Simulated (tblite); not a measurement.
**Geometry relaxation of CH$_{12}$N$_{2}$Si$_{3}$ (part 1 of 2)**

- system: CH$_{12}$N$_{2}$Si$_{3}$, SMILES C[SiH](N[SiH3])N[SiH3]
- method: GFN2-xTB geometry optimisation, gas phase (tblite 0.8.0)

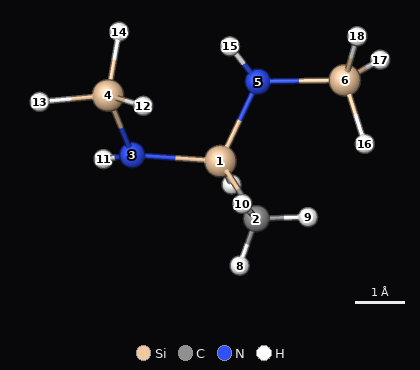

The input geometry (ball-and-stick view, seen at a tilt; atoms are numbered from 1 in the order of the input).

## The input
```
{"job": {"kind": "relax", "xc": "GFN2-xTB", "basis": "xTB"}, "charge": 0, "multiplicity": 1}
Si    -0.360215     0.795655     1.861753
C      1.392916     0.304559     1.568341
N     -0.454680     2.614874     2.038505
Si    -0.622421     3.537225     0.494920
N     -1.385983     0.259444     0.473136
Si    -0.960008    -1.336341    -0.290612
H     -0.833781     0.177842     3.053412
H      1.945761     0.488582     2.433740
H      1.438420    -0.723865     1.321654
H      1.769793     0.869461     0.753168
H     -0.999167     2.948445     2.844307
H      0.390866     3.143215    -0.405205
H     -0.509017     4.934755     0.766090
H     -1.895531     3.310223    -0.068620
H     -1.685666     1.000196    -0.182223
H      0.327502    -1.742921     0.162079
H     -1.933588    -2.298888     0.051796
H     -0.920181    -1.214017    -1.701371
```

The first line tells a small driver script what to run in tblite; the rest is the geometry in Å.

Hardware: 1 CPU thread, shared host.

Command:
```bash
OMP_NUM_THREADS=1 python <driver script> task.json out
```

## Log
```
step      E/eV     max force
  0    -526.49931    2.905
  1    -526.89910    1.243
  2    -527.02909    0.503
  3    -527.05473    0.430
  4    -527.13809    0.787
  5    -527.18434    0.764
  6    -527.23438    0.441
  7    -527.25530    0.383
  8    -527.27682    0.301
  9    -527.29612    0.449
 10    -527.31410    0.461
 11    -527.33396    0.406
 12    -527.35254    0.405
 13    -527.36547    0.284
 14    -527.37489    0.339
 15    -527.38193    0.267
 16    -527.38774    0.270
 17    -527.39325    0.227
 18    -527.39719    0.159
 19    -527.40094    0.140
 20    -527.40461    0.175
 21    -527.40833    0.184
 22    -527.41129    0.169
 23    -527.41351    0.150
 24    -527.41556    0.144
 25    -527.41787    0.128
 26    -527.41989    0.107
 27    -527.42130    0.090
 28    -527.42240    0.105
 29    -527.42351    0.131
 30    -527.42460    0.109
 31    -527.42532    0.064
 32    -527.42571    0.054
 33    -527.42607    0.076
 34    -527.42655    0.094
 35    -527.42700    0.070
 36    -527.42725    0.036
 37    -527.42737    0.023
 38    -527.42749    0.047
 39    -527.42767    0.063
 40    -527.42788    0.054
 41    -527.42803    0.021
 42    -527.42811    0.017
 43    -527.42817    0.027
 44    -527.42825    0.036
 45    -527.42835    0.031
 46    -527.42844    0.022
 47    -527.42851    0.020
 48    -527.42858    0.021
 49    -527.42867    0.024
 50    -527.42878    0.026
 51    -527.42891    0.025
 52    -527.42902    0.024
 53    -527.42913    0.026
 54    -527.42926    0.031
 55    -527.42944    0.037
 56    -527.42972    0.052
 57    -527.43012    0.072
 58    -527.43062    0.072
 59    -527.43111    0.048
 60    -527.43145    0.040
 61    -527.43169    0.036
 62    -527.43195    0.038
 63    -527.43236    0.053
 64    -527.43290    0.062
 65    -527.43322    0.157
 66    -527.43377    0.041
 67    -527.43396    0.029
 68    -527.43412    0.028
 69    -527.43421    0.027
 70    -527.43441    0.036
 71    -527.43459    0.038
 72    -527.43477    0.032
 73    -527.43492    0.034
 74    -527.43505    0.027
 75    -527.43519    0.033
 76    -527.43533    0.034
 77    -527.43546    0.029
 78    -527.43560    0.025
 79    -527.43573    0.027
 80    -527.43585    0.038
 81    -527.43602    0.037
 82    -527.43624    0.038
 83    -527.43650    0.036
 84    -527.43675    0.034
 85    -527.43697    0.038
 86    -527.43718    0.042
 87    -527.43739    0.035
 88    -527.43757    0.030
 89    -527.43770    0.021
 90    -527.43780    0.019
 91    -527.43789    0.021
 92    -527.43800    0.024
 93    -527.43814    0.025
 94    -527.43825    0.024
 95    -527.43835    0.022
 96    -527.43842    0.019
 97    -527.43849    0.020
 98    -527.43853    0.019
 99    -527.43859    0.014
100    -527.43863    0.016
101    -527.43867    0.014
102    -527.43871    0.015
103    -527.43877    0.017
104    -527.43882    0.017
105    -527.43887    0.017
106    -527.43891    0.014
107    -527.43895    0.017
108    -527.43901    0.021
109    -527.43909    0.026
110    -527.43919    0.033
111    -527.43930    0.033
112    -527.43938    0.025
113    -527.43944    0.016
114    -527.43948    0.017
115    -527.43954    0.019
116    -527.43960    0.020
117    -527.43968    0.024
118    -527.43979    0.022
119    -527.43990    0.025
120    -527.44002    0.023
121    -527.44012    0.022
122    -527.44021    0.026
123    -527.44031    0.031
124    -527.44042    0.033
125    -527.44058    0.037
126    -527.44081    0.029
127    -527.44091    0.021
128    -527.44099    0.022
129    -527.44106    0.023
130    -527.44115    0.026
131    -527.44125    0.025
132    -527.44132    0.015
133    -527.44136    0.015
134    -527.44141    0.018
135    -527.44148    0.026
136    -527.44156    0.024
137    -527.44163    0.016
138    -527.44167    0.016
139    -527.44170    0.015
140    -527.44173    0.016
141    -527.44178    0.014
142    -527.44182    0.015
143    -527.44185    0.013
144    -527.44188    0.016
145    -527.44192    0.017
146    -527.44196    0.016
147    -527.44199    0.013
148    -527.44202    0.017
149    -527.44206    0.014
150    -527.44211    0.016
151    -527.44216    0.016
152    -527.44222    0.018
153    -527.44229    0.021
154    -527.44238    0.027
155    -527.44249    0.029
156    -527.44260    0.023
157    -527.44268    0.022
158    -527.44276    0.019
159    -527.44285    0.028
160    -527.44294    0.027
161    -527.44304    0.029
162    -527.44315    0.031
163    -527.44326    0.023
164    -527.44334    0.023
165    -527.44340    0.016
166    -527.44343    0.014
167    -527.44346    0.019
168    -527.44350    0.018
169    -527.44359    0.017
170    -527.44367    0.018
171    -527.44375    0.025
172    -527.44381    0.022
173    -527.44388    0.019
174    -527.44393    0.022
175    -527.44399    0.026
176    -527.44406    0.023
177    -527.44412    0.021
178    -527.44420    0.021
179    -527.44426    0.018
180    -527.44432    0.024
181    -527.44441    0.023
182    -527.44454    0.024
183    -527.44469    0.029
184    -527.44433    0.087
185    -527.44489    0.043
186    -527.44501    0.035
187    -527.44529    0.051
188    -527.44553    0.046
189    -527.44589    0.027
190    -527.44596    0.039
191    -527.44615    0.023
192    -527.44640    0.036
193    -527.44673    0.052
194    -527.44705    0.044
195    -527.44734    0.033
196    -527.44737    0.065
197    -527.44775    0.037
198    -527.44789    0.024
199    -527.44818    0.023
200    -527.44846    0.030
201    -527.44846    0.030
202    -527.44950    0.018
203    -527.44965    0.016
204    -527.44983    0.024
205    -527.44995    0.012
206    -527.45008    0.023
207    -527.44912    0.097
208    -527.45017    0.028
209    -527.45024    0.009
210    -527.45040    0.023
211    -527.44954    0.175
212    -527.45052    0.016
213    -527.45062    0.022
214    -527.45079    0.161
215    -527.45108    0.031
216    -527.45141    0.028
217    -527.45169    0.092
218    -527.45223    0.049
219    -527.45277    0.030
220    -527.45300    0.098
221    -527.45388    0.053
222    -527.45438    0.096
223    -527.45531    0.131
224    -527.45354    0.353
225    -527.45276    0.251
226    -527.45447    0.240
227    -527.45373    0.216
228    -527.45502    0.344
229    -527.45649    0.093
230    -527.45675    0.107
231    -527.45691    0.149
232    -527.45735    0.173
233    -527.45769    0.168
234    -527.45768    0.127
235    -527.45828    0.058
236    -527.45836    0.075
237    -527.45862    0.049
238    -527.45881    0.052
239    -527.45916    0.035
240    -527.45876    0.114
241    -527.45937    0.058
242    -527.45937    0.062
243    -527.45965    0.027
244    -527.45968    0.033
245    -527.45977    0.021
246    -527.45979    0.023
247    -527.45983    0.014
248    -527.45985    0.008
249    -527.45985    0.006
```

## Trajectory as extended XYZ (Å, eV, eV/Å), 26 frames, from step=0 to step=249
```
18
Properties=species:S:1:pos:R:3:forces:R:3 step=0 energy=-526.49931
Si   -0.3602    0.7957    1.8618   -1.8030   1.9150  -1.2340
C     1.3929    0.3046    1.5683   -0.3690   0.2060  -0.4270
N    -0.4547    2.6149    2.0385   -0.3640  -0.7530  -1.1490
Si   -0.6224    3.5372    0.4949    0.2500  -0.6670   2.4340
N    -1.3860    0.2594    0.4731    1.1050  -0.6210  -0.2190
Si   -0.9600   -1.3363   -0.2906   -0.5730   2.2690   0.8440
H    -0.8338    0.1778    3.0534   -0.4850  -0.3040   0.7310
H     1.9458    0.4886    2.4337    1.0920   0.2410   1.1080
H     1.4384   -0.7239    1.3217    0.2910  -0.7530  -0.0460
H     1.7698    0.8695    0.7532    0.6100   0.4030  -0.6000
H    -0.9992    2.9484    2.8443    0.4520  -0.2760  -0.7910
H     0.3909    3.1432   -0.4052    0.8550  -0.4160  -0.6300
H    -0.5090    4.9348    0.7661    0.1040   0.6990   0.3320
H    -1.8955    3.3102   -0.0686   -1.2050  -0.1850  -0.6000
H    -1.6857    1.0002   -0.1822    0.2850  -0.8370   0.7280
H     0.3275   -1.7429    0.1621    0.5970  -0.4430   0.1510
H    -1.9336   -2.2989    0.0518   -0.8480  -0.7240   0.4300
H    -0.9202   -1.2140   -1.7014    0.0050   0.2460  -1.0610
18
Properties=species:S:1:pos:R:3:forces:R:3 step=10 energy=-527.31410
Si   -0.3691    0.7987    1.8378   -0.0990  -0.0930   0.1890
C     1.4696    0.3627    1.6121   -0.2420   0.0720   0.0430
N    -0.6080    2.5205    1.8626    0.0180  -0.1440   0.1350
Si   -0.6618    3.5548    0.4858    0.0220  -0.1200   0.0490
N    -1.1833    0.1914    0.4263    0.1210   0.1630   0.1260
Si   -1.0016   -1.3466   -0.3338    0.0470   0.0810   0.0990
H    -0.9930    0.2493    3.0835    0.2310   0.1640  -0.3640
H     2.0777    0.5788    2.4870   -0.0500  -0.0710  -0.1010
H     1.5168   -0.6995    1.3891    0.2670   0.1190   0.1180
H     1.8809    0.9064    0.7613   -0.0040  -0.0890   0.1470
H    -0.8913    2.9042    2.7453    0.0140   0.0360   0.0170
H     0.4307    3.1099   -0.3783   -0.0520   0.1060  -0.1040
H    -0.4884    4.9340    0.9392   -0.0220  -0.0120   0.0220
H    -1.9731    3.3624   -0.1495   -0.0100   0.1520  -0.1660
H    -1.7419    0.8766   -0.0559   -0.0530  -0.1230   0.0460
H     0.2849   -1.8816    0.1117   -0.0350  -0.1320  -0.1020
H    -2.0537   -2.2598    0.1249   -0.0600  -0.0090  -0.1130
H    -0.9904   -1.0936   -1.7741   -0.0940  -0.1010  -0.0420
18
Properties=species:S:1:pos:R:3:forces:R:3 step=20 energy=-527.40461
Si   -0.3451    0.7867    1.8429    0.1590  -0.0240  -0.0320
C     1.5070    0.3799    1.6624   -0.0450   0.0090   0.0700
N    -0.6671    2.4931    1.8390    0.0070  -0.0200  -0.0210
Si   -0.6824    3.5520    0.4744   -0.0090  -0.0160   0.0260
N    -1.0793    0.1913    0.3939   -0.0690  -0.0790  -0.0340
Si   -1.0122   -1.3648   -0.3507   -0.0410  -0.0080  -0.0470
H    -0.9810    0.2751    3.0684    0.0850  -0.0310  -0.0120
H     2.0872    0.6399    2.5466   -0.0780   0.0370  -0.1100
H     1.6570   -0.6819    1.4776   -0.0380   0.1170   0.0300
H     1.9146    0.9229    0.8088    0.0010  -0.0660   0.1620
H    -0.8405    2.9072    2.7383    0.0190   0.0000  -0.0320
H     0.3975    3.1716   -0.4313    0.0410   0.0260  -0.0320
H    -0.5017    4.8933    1.0230    0.0060   0.0800   0.0090
H    -1.9579    3.4817   -0.2577   -0.0130  -0.0070   0.0310
H    -1.8145    0.7799    0.0374   -0.0080   0.0180   0.0220
H     0.2390   -2.0150    0.0219    0.0390   0.0050   0.0120
H    -2.1277   -2.2199    0.0719   -0.0460  -0.0160   0.0180
H    -1.0878   -1.1247   -1.7919   -0.0090  -0.0240  -0.0600
18
Properties=species:S:1:pos:R:3:forces:R:3 step=30 energy=-527.42460
Si   -0.3326    0.7738    1.8146    0.0850   0.0300  -0.0610
C     1.5213    0.4016    1.6966    0.0130  -0.0130   0.0080
N    -0.6736    2.4775    1.8027    0.0080  -0.0030  -0.0090
Si   -0.6780    3.5746    0.4672   -0.0160  -0.0220   0.0240
N    -1.0936    0.1546    0.3882   -0.0130  -0.0110  -0.0090
Si   -1.0435   -1.3905   -0.3843   -0.0200   0.0000   0.0120
H    -0.9039    0.2485    3.0601   -0.0550  -0.0240   0.0570
H     2.0559    0.6959    2.5960   -0.0350   0.0150  -0.0410
H     1.6862   -0.6612    1.5503    0.0310   0.0340  -0.0080
H     1.9631    0.9296    0.8553    0.0160  -0.0430   0.0440
H    -0.8017    2.8890    2.7099    0.0030   0.0100   0.0150
H     0.4039    3.2326   -0.4542    0.0200   0.0180  -0.0130
H    -0.5032    4.9092    1.0435    0.0040   0.0100   0.0000
H    -1.9599    3.5114   -0.2525   -0.0090  -0.0070   0.0060
H    -1.8477    0.7420    0.0727   -0.0390   0.0220  -0.0430
H     0.2140   -2.0337   -0.0148    0.0030  -0.0020   0.0010
H    -2.1746   -2.2200    0.0557    0.0070  -0.0230  -0.0160
H    -1.1271   -1.1664   -1.8322   -0.0050   0.0050   0.0330
18
Properties=species:S:1:pos:R:3:forces:R:3 step=40 energy=-527.42788
Si   -0.3285    0.7695    1.8005    0.0300   0.0210  -0.0400
C     1.5290    0.4024    1.6994    0.0000  -0.0030   0.0130
N    -0.6639    2.4747    1.7968    0.0120   0.0020  -0.0090
Si   -0.6778    3.5799    0.4689   -0.0030  -0.0100   0.0030
N    -1.1096    0.1509    0.3837    0.0130  -0.0200   0.0030
Si   -1.0565   -1.3974   -0.3822   -0.0020  -0.0050  -0.0040
H    -0.9080    0.2468    3.0475   -0.0170  -0.0140   0.0160
H     2.0398    0.7154    2.6055   -0.0020   0.0070  -0.0080
H     1.7127   -0.6591    1.5707   -0.0060   0.0090  -0.0010
H     1.9902    0.9226    0.8644   -0.0230  -0.0130   0.0110
H    -0.7865    2.8834    2.7061    0.0080   0.0000   0.0170
H     0.4068    3.2591   -0.4583    0.0060   0.0050  -0.0100
H    -0.5041    4.9138    1.0484   -0.0100   0.0010   0.0060
H    -1.9633    3.5076   -0.2434    0.0000   0.0010   0.0010
H    -1.8599    0.7408    0.0618   -0.0040   0.0110  -0.0090
H     0.2067   -2.0331   -0.0150   -0.0150   0.0070   0.0020
H    -2.1811   -2.2426    0.0482    0.0200   0.0080  -0.0040
H    -1.1408   -1.1661   -1.8281   -0.0080  -0.0070   0.0110
18
Properties=species:S:1:pos:R:3:forces:R:3 step=50 energy=-527.42878
Si   -0.3279    0.7681    1.7953    0.0020  -0.0050  -0.0190
C     1.5294    0.4024    1.7058   -0.0010  -0.0050   0.0000
N    -0.6464    2.4760    1.7943   -0.0080  -0.0100  -0.0040
Si   -0.6771    3.5843    0.4695   -0.0030  -0.0130   0.0030
N    -1.1067    0.1513    0.3760    0.0120  -0.0200   0.0000
Si   -1.0604   -1.4003   -0.3840    0.0040  -0.0110   0.0020
H    -0.9226    0.2417    3.0354    0.0010   0.0000   0.0020
H     2.0392    0.7291    2.6074   -0.0070   0.0010  -0.0020
H     1.7169   -0.6592    1.5881   -0.0010  -0.0080   0.0050
H     1.9872    0.9146    0.8647   -0.0040  -0.0050  -0.0030
H    -0.7639    2.8780    2.7071    0.0050   0.0230   0.0110
H     0.4063    3.2774   -0.4649   -0.0010   0.0090   0.0040
H    -0.5184    4.9153    1.0588   -0.0020   0.0080   0.0010
H    -1.9636    3.5045   -0.2404   -0.0010  -0.0030   0.0020
H    -1.8545    0.7424    0.0511   -0.0050   0.0200  -0.0080
H     0.2026   -2.0325   -0.0104   -0.0060   0.0080  -0.0160
H    -2.1777   -2.2529    0.0508    0.0090   0.0200   0.0030
H    -1.1572   -1.1718   -1.8300    0.0050  -0.0100   0.0210
18
Properties=species:S:1:pos:R:3:forces:R:3 step=60 energy=-527.43145
Si   -0.3365    0.7621    1.7820   -0.0030   0.0060  -0.0080
C     1.5203    0.3874    1.7201    0.0010   0.0010   0.0000
N    -0.6360    2.4744    1.7898   -0.0100  -0.0040  -0.0070
Si   -0.6898    3.5976    0.4776   -0.0040  -0.0160  -0.0010
N    -1.0811    0.1617    0.3387    0.0120   0.0000  -0.0060
Si   -1.0624   -1.4089   -0.3809    0.0090   0.0000  -0.0070
H    -0.9729    0.2255    2.9974    0.0260   0.0120   0.0030
H     2.0281    0.7708    2.6001    0.0050  -0.0040  -0.0050
H     1.7177   -0.6775    1.6630   -0.0260  -0.0060   0.0140
H     1.9705    0.8525    0.8479    0.0230   0.0000   0.0060
H    -0.6493    2.8885    2.7050    0.0060  -0.0220   0.0280
H     0.4074    3.3599   -0.4643   -0.0240   0.0070   0.0130
H    -0.5785    4.9212    1.0958   -0.0040   0.0010  -0.0160
H    -1.9759    3.4743   -0.2254    0.0150   0.0020  -0.0120
H    -1.8053    0.7669   -0.0106   -0.0240   0.0260  -0.0190
H     0.2157   -2.0285   -0.0396   -0.0170  -0.0100   0.0080
H    -2.1733   -2.2407    0.1069    0.0260   0.0010   0.0030
H    -1.1938   -1.2186   -1.8286   -0.0120   0.0070   0.0050
18
Properties=species:S:1:pos:R:3:forces:R:3 step=70 energy=-527.43441
Si   -0.3427    0.7620    1.7572   -0.0050  -0.0050   0.0240
C     1.5126    0.3735    1.7330    0.0070  -0.0110  -0.0010
N    -0.6400    2.4736    1.7922    0.0100   0.0110  -0.0030
Si   -0.7107    3.6099    0.4917    0.0080   0.0020  -0.0230
N    -1.0566    0.1827    0.2907    0.0100   0.0020   0.0090
Si   -1.0627   -1.4094   -0.3819    0.0050   0.0050  -0.0040
H    -0.9957    0.2192    2.9631    0.0220   0.0020  -0.0280
H     2.0176    0.8045    2.5925   -0.0030  -0.0040   0.0030
H     1.6959   -0.6953    1.7461   -0.0060  -0.0110   0.0040
H     1.9787    0.7774    0.8389    0.0080  -0.0040   0.0030
H    -0.5324    2.8758    2.7075   -0.0110   0.0090  -0.0080
H     0.3976    3.4390   -0.4546   -0.0200  -0.0040   0.0210
H    -0.6432    4.9311    1.1206   -0.0180  -0.0080  -0.0020
H    -1.9834    3.4388   -0.2230    0.0090   0.0030   0.0030
H    -1.7606    0.7990   -0.0811   -0.0010   0.0010  -0.0040
H     0.2205   -2.0294   -0.0593   -0.0040   0.0100  -0.0030
H    -2.1500   -2.2309    0.1698    0.0010   0.0000  -0.0050
H    -1.2402   -1.2530   -1.8284   -0.0120   0.0040   0.0150
18
Properties=species:S:1:pos:R:3:forces:R:3 step=80 energy=-527.43585
Si   -0.3345    0.7690    1.7478   -0.0140  -0.0250   0.0240
C     1.5158    0.3580    1.7398    0.0060   0.0040   0.0020
N    -0.6314    2.4802    1.7896    0.0080  -0.0080  -0.0010
Si   -0.7243    3.6152    0.4895    0.0030   0.0100  -0.0020
N    -1.0424    0.1953    0.2764   -0.0070   0.0080   0.0020
Si   -1.0617   -1.4037   -0.3793   -0.0070   0.0120  -0.0090
H    -0.9883    0.2121    2.9463    0.0010   0.0180  -0.0140
H     2.0181    0.8008    2.5943    0.0110  -0.0100   0.0210
H     1.6802   -0.7135    1.7791    0.0070   0.0070  -0.0020
H     1.9983    0.7363    0.8434   -0.0020  -0.0120  -0.0100
H    -0.5101    2.8837    2.7026   -0.0130  -0.0020  -0.0060
H     0.3940    3.4572   -0.4458   -0.0150   0.0160  -0.0010
H    -0.6909    4.9339    1.1271   -0.0050  -0.0090  -0.0170
H    -1.9908    3.4261   -0.2319    0.0140  -0.0050   0.0070
H    -1.7411    0.8140   -0.1023    0.0130  -0.0080   0.0100
H     0.2272   -2.0190   -0.0710   -0.0080   0.0070  -0.0130
H    -2.1401   -2.2244    0.1905    0.0030   0.0010   0.0100
H    -1.2730   -1.2527   -1.8211    0.0040  -0.0010  -0.0010
18
Properties=species:S:1:pos:R:3:forces:R:3 step=90 energy=-527.43780
Si   -0.3178    0.7689    1.7411   -0.0170  -0.0010   0.0000
C     1.5268    0.3269    1.7629   -0.0130   0.0090  -0.0070
N    -0.6055    2.4824    1.7786    0.0110   0.0050  -0.0080
Si   -0.7444    3.6226    0.4867   -0.0060   0.0100  -0.0030
N    -1.0164    0.2129    0.2583   -0.0020   0.0000  -0.0040
Si   -1.0680   -1.3906   -0.3831    0.0060   0.0010   0.0020
H    -1.0004    0.2167    2.9252    0.0070   0.0110   0.0000
H     2.0341    0.7895    2.6043   -0.0060  -0.0120   0.0110
H     1.6692   -0.7459    1.8406    0.0010   0.0090   0.0050
H     2.0225    0.6607    0.8561   -0.0030   0.0000  -0.0080
H    -0.4832    2.8862    2.6911    0.0000   0.0040   0.0060
H     0.3794    3.5248   -0.4488    0.0070   0.0040  -0.0030
H    -0.7772    4.9398    1.1270    0.0070  -0.0150   0.0030
H    -1.9977    3.3902   -0.2437   -0.0030  -0.0180   0.0050
H    -1.6999    0.8448   -0.1256    0.0100  -0.0090   0.0060
H     0.2328   -2.0005   -0.1194    0.0050  -0.0110  -0.0080
H    -2.1212   -2.2043    0.2420    0.0060   0.0030  -0.0070
H    -1.3280   -1.2569   -1.8185   -0.0090   0.0090   0.0080
```
